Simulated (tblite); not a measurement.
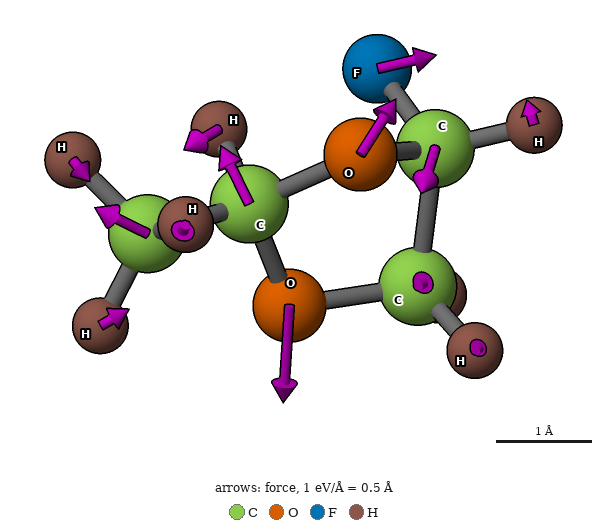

Starting geometry of C4H7FO2 with the computed forces as purple arrows. The picture is a ball-and-stick view, seen at a tilt.

Level of theory: GFN2-xTB geometry optimisation, gas phase (tblite). 

Is this structure relaxed? If not, where do the atoms go?

Answer. It isn't relaxed: the largest force vector, on an O atom, is 2.26 eV/Å. The final displacements follow the starting forces only in part (cosine between the two patterns 0.30). After 71 geometry steps the energy has fallen by 17.1 kcal/mol. The largest move after the best rigid fit is that of an H atom, 0.64 Å. Largest moves by element: H 0.64 Å, F 0.62 Å, O 0.56 Å, C 0.17 Å. Among the contacts that change: C–O 1.411 → 1.367 Å, C–O 1.370 → 1.405 Å, C–H 1.111 → 1.085 Å, C–H 1.129 → 1.108 Å. Among the angles between lasting bonds that change: C–O–C 98.2° → 106.7°, F–C–H 113.9° → 105.7°, C–C–O 98.2° → 105.4°. Among other motions, torsion angles change about C–C by about 50°, C–C by about 40°, C–O by about 30°. The run took 0.54 s on 1 thread of Arm Neoverse N1, on a shared host.
